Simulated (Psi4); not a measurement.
**C2H6O (SMILES CCO) at HF/3-21G**

What is the vertical ionisation energy of C2H6O at HF/3-21G? 

The results are computed with Psi4 1.11.

1 further run of the same task is left out (set aside as unsound or not needed).

**1. The molecule**

The species is C2H6O (9 atoms), meant as a singlet with charge 0. As SMILES, `CCO`. The coordinates come from a PBE0-D4/def2-TZVP relaxation. This is one conformer, not always the lowest.

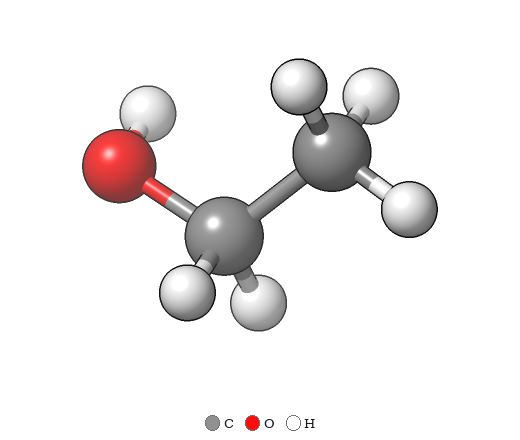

The structure, seen from a chosen angle (carbon grey, oxygen red, hydrogen white).

**2. Energy and forces at HF/3-21G**

job.py

```python
import psi4

psi4.set_memory(1600000000)
psi4.set_num_threads(1)
psi4.core.set_output_file('run.log', False)

m = psi4.geometry("""
C     -1.01364909     1.08016745    -0.88514772
C      0.58090181    -1.13383567    -0.02891281
O      2.27806484    -0.49397441     1.93054421
H     -2.23365628     0.53932784    -2.46212417
H      0.18443727     2.64731733    -1.49099391
H     -2.23290039     1.75385482     0.64401866
H      1.76179167    -1.80771201    -1.58264563
H     -0.63834948    -2.71667028     0.53970578
H      1.31335966     0.13152494     3.33536661
units au
symmetry c1
no_reorient
no_com
""")

psi4.set_options({
    'basis': '3-21G',
    'puream': True,
    'e_convergence': 1e-09,
    'd_convergence': 1e-08,
    'scf_type': 'pk',
})

energy_value, wavefunction = psi4.gradient('scf', molecule=m, return_wfn=True)
psi4.oeprop(wavefunction, 'DIPOLE', 'QUADRUPOLE', 'WIBERG_LOWDIN_INDICES')
print('gradient / Eh bohr^-1')
print(energy_value.np.round(6))
print(f'energy = {wavefunction.energy():.10f} Eh')
```

Launch:

```sh
python job.py
```

run.log:

```text
[...]
  Running in c1 symmetry.
[...]
  Nuclear repulsion =   81.967640176324068
[...]
  Multiplicity = 1
[...]
  Nalpha       = 13
  Nbeta        = 13
[...]
    Number of basis functions: 39
[...]
   @RHF iter   1:  -153.15313768856117   -6.75765e-01   9.18500e-03 ADIIS/DIIS
[...]
   @RHF iter  11:  -153.22142400497020   -8.81073e-13   2.91934e-09 DIIS
[...]
    Orbital Energies [Eh]
    ---------------------
    Doubly Occupied:
       1A    -20.436311     2A    -11.217380     3A    -11.161955
       4A     -1.352178     5A     -1.016954     6A     -0.846071
       7A     -0.677957     8A     -0.619335     9A     -0.605281
      10A     -0.539513    11A     -0.518444    12A     -0.465695
      13A     -0.426745
[...]
  @RHF Final Energy:  -153.22142400497020
   => Energetics <=
    Nuclear Repulsion Energy =             81.9676401763240676
    One-Electron Energy =                -370.6104896276075920
    Two-Electron Energy =                 135.4214254463132932
    Total Energy =                       -153.2214240049702028
[...]
  -Total Gradient:
     Atom            X                  Y                   Z
    ------   -----------------  -----------------  -----------------
       1        0.009948813825    -0.012373586789     0.005746372155
       2        0.003954120373     0.025278717116     0.019740125511
       3       -0.010282590891    -0.005779796453    -0.011008345935
       4       -0.004010326071    -0.001481151318    -0.004820020661
       5        0.002957553903     0.005154616799    -0.002438631389
       6       -0.003480111100     0.001603385579     0.003887195654
       7        0.005726448487    -0.003007352774    -0.005642327459
       8       -0.003488568408    -0.006535169050     0.003073607481
       9       -0.001325340118    -0.002859663109    -0.008537975357
[...]
 Multipole Moments:
 ------------------------------------------------------------------------------------
     Multipole            Electronic (a.u.)      Nuclear  (a.u.)        Total (a.u.)
 ------------------------------------------------------------------------------------
 L = 1.  Multiply by 2.5417464519 to convert [e a0] to [Debye]
 Dipole X            :        -14.5847281           13.7827175           -0.8020106
 Dipole Y            :          3.8283477           -3.7261620            0.1021857
 Dipole Z            :         -8.9576034            8.9433178           -0.0142856
 Magnitude           :                                                    0.8086204
 L = 2.  Multiply by 1.3450342976 to convert [e a0^2] to [Debye ang]
 Quadrupole XX       :        -82.9100145           64.9516188          -17.9583957
 Quadrupole XY       :         26.0760959          -25.4342731            0.6418229
[...]
```

On the terminal:

```text
gradient / Eh bohr^-1
[[ 0.009949 -0.012374  0.005746]
 [ 0.003954  0.025279  0.01974 ]
 [-0.010283 -0.00578  -0.011008]
 [-0.00401  -0.001481 -0.00482 ]
 [ 0.002958  0.005155 -0.002439]
 [-0.00348   0.001603  0.003887]
 [ 0.005726 -0.003007 -0.005642]
 [-0.003489 -0.006535  0.003074]
 [-0.001325 -0.00286  -0.008538]]
energy = -153.2214240050 Eh
```

Wall time 2.5 s (1 thread of Intel Xeon Platinum 8223CL at 3.00GHz (Skylake/Cascade Lake), shared host); peak memory 0.18 GiB.

**3. The doublet cation at the same level**

c2h6o.json

```json
{
  "schema_name": "qcschema_input",
  "schema_version": 1,
  "molecule": {
    "schema_name": "qcschema_molecule",
    "schema_version": 2,
    "symbols": ["C", "C", "O", "H", "H", "H", "H", "H", "H"],
    "geometry": [-1.01364909, 1.08016745, -0.88514772, 0.58090181, -1.13383567, -0.02891281, 2.27806484, -0.49397441, 1.93054421, -2.23365628, 0.53932784, -2.46212417, 0.18443727, 2.64731733, -1.49099391, -2.23290039, 1.75385482, 0.64401866, 1.76179167, -1.80771201, -1.58264563, -0.63834948, -2.71667028, 0.53970578, 1.31335966, 0.13152494, 3.33536661],
    "molecular_charge": 1,
    "molecular_multiplicity": 2,
    "fix_symmetry": "c1"
  },
  "driver": "gradient",
  "model": {
    "method": "hf",
    "basis": "3-21G"
  },
  "keywords": {
    "reference": "uhf",
    "puream": true,
    "e_convergence": 1e-09,
    "d_convergence": 1e-08,
    "scf_type": "pk",
    "maxiter": 100,
    "scf_properties": ["WIBERG_LOWDIN_INDICES", "QUADRUPOLE", "DIPOLE"]
  }
}
```

Launch:

```sh
psi4 --qcschema c2h6o.json -n 1 --memory 1600MB
```

stdout:

```text
[...]
  Running in c1 symmetry.
[...]
  Nuclear repulsion =   81.967640176324068
[...]
  Multiplicity = 2
[...]
  Nalpha       = 13
  Nbeta        = 12
[...]
    Number of basis functions: 39
[...]
   @UHF iter   1:  -152.77149364171407   -2.94121e-01   7.58713e-03 DIIS/ADIIS
[...]
   @UHF iter  21:  -152.88309110339094   -4.54747e-13   4.64059e-09 DIIS
[...]
   @S^2 Observed:                7.584476862E-01
[...]
  @UHF Final Energy:  -152.88309110339094
   => Energetics <=
    Nuclear Repulsion Energy =             81.9676401763240676
    One-Electron Energy =                -362.3470824641653962
    Two-Electron Energy =                 127.4963511844504183
    Total Energy =                       -152.8830911033909388
  UHF NO Occupations:
  HONO-2 :   11  A 1.9986297
  HONO-1 :   12  A 1.9985761
[...]
 Multipole Moments:
 ------------------------------------------------------------------------------------
     Multipole            Electronic (a.u.)      Nuclear  (a.u.)        Total (a.u.)
 ------------------------------------------------------------------------------------
 L = 1.  Multiply by 2.5417464519 to convert [e a0] to [Debye]
 Dipole X            :          2.5246272           -2.8109399           -0.2863127
 Dipole Y            :         -0.9657765            0.7876083           -0.1781683
 Dipole Z            :          2.4435805           -1.7214091            0.7221714
 Magnitude           :                                                    0.7970260
 L = 2.  Multiply by 1.3450342976 to convert [e a0^2] to [Debye ang]
 Quadrupole XX       :        -70.6314454           57.9492374          -12.6822080
 Quadrupole XY       :         23.5204532          -23.5441685           -0.0237153
[...]
  -Total Gradient:
     Atom            X                  Y                   Z
    ------   -----------------  -----------------  -----------------
       1        0.010194540167    -0.033331802165    -0.010041037037
       2        0.018392882345     0.051040239352     0.087224452411
       3       -0.023973882657    -0.001463469938    -0.015264031332
       4       -0.008137763366     0.003997815930    -0.006337306454
       5        0.004950561403     0.005521030850     0.000720992390
       6       -0.001401922334     0.001501321103     0.006341008279
       7        0.003442610711    -0.003439918498    -0.010814433294
       8       -0.008453687450    -0.007259962091    -0.012017737076
       9        0.004986661182    -0.016565254542    -0.039811907886
[...]
```

The result, in JSON:

```text
{
 "driver": "gradient",
 "model": {
  "method": "hf",
  "basis": "3-21G"
 },
 "success": true,
 "return_result": [0.010194540166533983, -0.033331802165184665, -0.010041037037062578, 0.01839288234492316, 0.051040239351850814, 0.08722445241118829, -0.023973882657486234, -0.001463469937892814, -0.015264031332276634, -0.008137763365716144, 0.003997815930182849, -0.006337306453998437, 0.004950561402711856, 0.005521030849595182, 0.0007209923898429671, -0.0014019223336430575, 0.0015013211031588009, 0.006341008279396765, 0.003442610711071853, -0.0034399184981170478, -0.010814433294274228, -0.008453687449740566, -0.007259962091280103, -0.012017737076356436, 0.004986661181867386, -0.01656525454220767, -0.039811907886268205],
 "properties": {
  "calcinfo_nbasis": 39,
  "calcinfo_nmo": 39,
  "calcinfo_nalpha": 13,
  "calcinfo_nbeta": 12,
  "calcinfo_natom": 9,
  "nuclear_repulsion_energy": 81.96764017632407,
  "return_energy": -152.88309110339094,
  "return_gradient": [0.010194540166533983, -0.033331802165184665, -0.010041037037062578, 0.01839288234492316, 0.051040239351850814, 0.08722445241118829, -0.023973882657486234, -0.001463469937892814, -0.015264031332276634, -0.008137763365716144, 0.003997815930182849, -0.006337306453998437, 0.004950561402711856, 0.005521030849595182, 0.0007209923898429671, -0.0014019223336430575, 0.0015013211031588009, 0.006341008279396765, 0.003442610711071853, -0.0034399184981170478, -0.010814433294274228, -0.008453687449740566, -0.007259962091280103, -0.012017737076356436, 0.004986661181867386, -0.01656525454220767, -0.039811907886268205],
  "scf_one_electron_energy": -362.3470824641654,
  "scf_two_electron_energy": 127.49635118445042,
  "scf_dipole_moment": [-0.2863127074333187, -0.17816825099779798, 0.7221713674837256],
  "scf_total_energy": -152.88309110339094,
  "scf_total_gradient": [0.010194540166533983, -0.033331802165184665, -0.010041037037062578, 0.01839288234492316, 0.051040239351850814, 0.08722445241118829, -0.023973882657486234, -0.001463469937892814, -0.015264031332276634, -0.008137763365716144, 0.003997815930182849, -0.006337306453998437, 0.004950561402711856, 0.005521030849595182, 0.0007209923898429671, -0.0014019223336430575, 0.0015013211031588009, 0.006341008279396765, 0.003442610711071853, -0.0034399184981170478, -0.010814433294274228, -0.008453687449740566, -0.007259962091280103, -0.012017737076356436, 0.004986661181867386, -0.01656525454220767, -0.039811907886268205],
  "scf_iterations": 21
 }
}
```

It took 2.5 s on 1 thread of Intel Xeon Platinum 8223CL at 3.00GHz (Skylake/Cascade Lake), shared host; peak memory 0.18 GiB.

**4. Outcome**

Level: HF/3-21G.

| quantity | value |
| --- | --- |
| singlet C2H6O: total energy | -153.22142 Eh |
| singlet C2H6O: dipole moment | 2.06 D |
| singlet C2H6O: HOMO energy | -11.61 eV |
| singlet C2H6O: LUMO energy | 7.06 eV |
| singlet C2H6O: HOMO–LUMO gap | 18.67 eV |
| singlet C2H6O: largest force on an atom | 1.662 eV/Å |
| doublet cation: total energy | -152.88309 Eh |
| doublet cation: HOMO energy (highest over α and β) | -19.78 eV |
| doublet cation: LUMO energy (lowest over α and β) | -6.70 eV |
| doublet cation: ⟨S²⟩ | 0.758 |
| doublet cation: largest force on an atom | 5.282 eV/Å |
| vertical ionisation energy (to the doublet cation) | 9.207 eV |

In words: The vertical ionisation energy comes to 9.21 eV (212 kcal/mol). The largest force (singlet C2H6O) is 1.66 eV/Å: the shape isn't a stationary point for this species at this level. −ε(HOMO) before ionisation, 11.61 eV, is 2.41 eV above this ionisation energy.
